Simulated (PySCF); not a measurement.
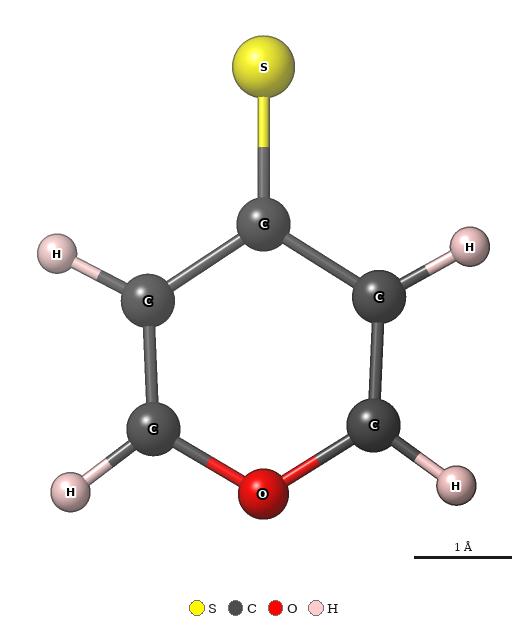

Fig. 1: The structure as given in the input (ball-and-stick view, seen on its broad side).

**Run report: C$_{5}$H$_{4}$OS, excited-state calculation**

The run: excited-state calculation of C$_{5}$H$_{4}$OS (4h-pyran-4-thione), SMILES S=c1ccocc1. Method and program: TDA WP04/def2-SVPD, vertical, gas phase, core orbitals frozen in the response (PySCF 2.14.0).

Some settings of this run were made unusual or wrong on purpose. The geometry comes from this level: GFN2-xTB.

### Input
```
{"job": {"kind": "uv", "xc": "WP04", "basis": "def2-SVPD", "nstates": 25, "ntriplets": 2, "tda": true, "grid": 0, "scf": {"conv": 1e-15, "max_cycle": 86}}, "charge": 0, "multiplicity": 1}
S     -1.780004     2.205930     0.064755
C     -0.745161     0.923629     0.024745
C     -1.194552    -0.441960     0.017596
C     -0.305769    -1.450355    -0.015141
O      1.027789    -1.272086    -0.041115
C      1.482819    -0.005683    -0.033982
C      0.684151     1.075515    -0.004394
H     -2.252757    -0.641067     0.039272
H     -0.574356    -2.496527    -0.022901
H      2.561966     0.036831    -0.054001
H      1.101300     2.068445    -0.000797
```

The first line tells a small driver script what to run in PySCF; the rest is the geometry in Å.

Run on 1 CPU thread, shared host.

Run as:
```bash
OMP_NUM_THREADS=1 python <driver script> task.json out
```

### What the program printed
```
final grid: 10624 points
cycle   1  E = -675.7327353892  dE =  1.184e+00  |g| = 6.878e-01  |ddm| = 9.671e+00
cycle   2  E = -675.5180164073  dE =  2.147e-01  |g| = 1.075e+00  |ddm| = 4.373e+00
cycle   3  E = -675.8096230817  dE = -2.916e-01  |g| = 3.495e-01  |ddm| = 2.257e+00
cycle   4  E = -675.8467937271  dE = -3.717e-02  |g| = 1.257e-01  |ddm| = 7.326e-01
cycle   5  E = -675.8509382002  dE = -4.144e-03  |g| = 3.632e-02  |ddm| = 2.398e-01
cycle   6  E = -675.8511788583  dE = -2.407e-04  |g| = 1.555e-02  |ddm| = 1.015e-01
cycle   7  E = -675.8512342480  dE = -5.539e-05  |g| = 6.384e-03  |ddm| = 3.677e-02
cycle   8  E = -675.8512452106  dE = -1.096e-05  |g| = 1.076e-03  |ddm| = 1.296e-02
cycle   9  E = -675.8512455094  dE = -2.988e-07  |g| = 2.330e-04  |ddm| = 3.542e-03
cycle  10  E = -675.8512455253  dE = -1.597e-08  |g| = 2.350e-05  |ddm| = 6.537e-04
cycle  11  E = -675.8512455255  dE = -1.198e-10  |g| = 5.651e-06  |ddm| = 9.596e-05
cycle  12  E = -675.8512455255  dE = -4.775e-12  |g| = 3.633e-06  |ddm| = 2.994e-05
cycle  13  E = -675.8512455255  dE = -2.046e-12  |g| = 1.700e-06  |ddm| = 1.089e-05
cycle  14  E = -675.8512455255  dE = -1.819e-12  |g| = 5.083e-07  |ddm| = 3.869e-06
cycle  15  E = -675.8512455255  dE =  4.547e-13  |g| = 5.996e-08  |ddm| = 1.147e-06
cycle  16  E = -675.8512455255  dE =  3.411e-12  |g| = 5.791e-08  |ddm| = 2.349e-07
cycle  17  E = -675.8512455255  dE = -5.912e-12  |g| = 1.687e-08  |ddm| = 1.166e-07
cycle  18  E = -675.8512455255  dE =  2.501e-12  |g| = 3.357e-09  |ddm| = 1.982e-08
cycle  19  E = -675.8512455255  dE = -1.592e-12  |g| = 6.638e-09  |ddm| = 1.101e-08
cycle  20  E = -675.8512455255  dE =  9.095e-13  |g| = 1.295e-08  |ddm| = 2.527e-08
cycle  21  E = -675.8512455255  dE =  4.547e-13  |g| = 7.330e-09  |ddm| = 1.600e-08
cycle  22  E = -675.8512455255  dE =  1.137e-12  |g| = 4.659e-09  |ddm| = 8.827e-09
cycle  23  E = -675.8512455255  dE = -1.819e-12  |g| = 5.270e-09  |ddm| = 8.411e-09
cycle  24  E = -675.8512455255  dE = -9.095e-13  |g| = 7.350e-09  |ddm| = 2.368e-08
cycle  25  E = -675.8512455255  dE =  2.274e-13  |g| = 1.195e-08  |ddm| = 2.326e-08
cycle  26  E = -675.8512455255  dE = -1.819e-12  |g| = 6.199e-09  |ddm| = 1.062e-08
cycle  27  E = -675.8512455255  dE =  2.274e-12  |g| = 3.961e-09  |ddm| = 4.860e-09
cycle  28  E = -675.8512455255  dE =  4.547e-13  |g| = 1.550e-09  |ddm| = 5.865e-09
cycle  29  E = -675.8512455255  dE = -9.095e-13  |g| = 3.097e-09  |ddm| = 8.816e-09
cycle  30  E = -675.8512455255  dE =  1.364e-12  |g| = 3.981e-09  |ddm| = 3.492e-09
cycle  31  E = -675.8512455255  dE = -9.095e-13  |g| = 3.917e-09  |ddm| = 8.477e-10
cycle  32  E = -675.8512455255  dE =  0.000e+00  |g| = 3.783e-09  |ddm| = 2.524e-09
converged SCF energy = -675.8512455255

Static polarisability (au): isotropic 84.044, principal 46.897 76.560 128.676

Singlet excitations
state   eV       nm        f      main configurations
  1   2.2607    548.4   0.00000   H->L 1.00
  2   3.4920    355.1   0.00026   H->L+1 1.00
  3   4.2939    288.7   0.00110   H-1->L+1 0.98
  4   4.7742    259.7   0.56626   H-1->L 0.84
  5   5.7965    213.9   0.11878   H-2->L 0.86
  6   5.8923    210.4   0.00004   H->L+2 0.91
  7   6.3523    195.2   0.00876   H-4->L 0.90, H-1->L+2 0.08
  8   6.4598    191.9   0.00001   H->L+4 1.00
  9   6.4820    191.3   0.00001   H-1->L+2 0.91, H-4->L 0.08
 10   6.5821    188.4   0.01632   H->L+3 0.99
 11   6.8331    181.4   0.11502   H-3->L 0.69, H-2->L+1 0.21
 12   6.8769    180.3   0.06397   H->L+5 0.68, H->L+6 0.28
 13   6.9397    178.7   0.02187   H->L+6 0.62, H->L+5 0.31
 14   7.0001    177.1   0.15719   H-1->L+4 0.67, H-2->L+1 0.26
 15   7.1630    173.1   0.00001   H-1->L+3 0.99
 16   7.2059    172.1   0.00014   H->L+7 0.90
 17   7.3988    167.6   0.00000   H-4->L+1 0.85, H-5->L 0.14
 18   7.4524    166.4   0.00000   H-5->L 0.85, H-4->L+1 0.14
 19   7.4795    165.8   0.00275   H-1->L+5 0.96
 20   7.5856    163.4   0.01665   H-1->L+6 0.94
 21   7.6450    162.2   0.01479   H->L+9 0.94
 22   7.7941    159.1   0.00067   H->L+8 0.90
 23   7.8091    158.8   0.00025   H-1->L+7 0.66, H-6->L 0.28
 24   7.8395    158.2   0.00000   H->L+10 0.97
 25   7.8744    157.5   0.00051   H-6->L 0.67, H-1->L+7 0.27

Triplet excitations (Tamm-Dancoff, eV): 1.9034 2.2570
```

### What the run reported

- outcome: converged
- total energy: −675.851246 hartree
- HOMO: −7.11 eV
- LUMO: −4.20 eV
- dipole moment: 4.21 D
- mean polarisability: 84.04 a.u.
- lowest singlet excitation: 2.26 eV
- wall time: 25 s
- peak memory: 0.94 GiB

### What went wrong

Some settings of this run were drawn to be unusual or wrong; see grid = 0. It converged; results that depend on the unusual settings are not reference values.

Hardware used: one thread of Arm Neoverse V1. The machine was shared with other jobs.
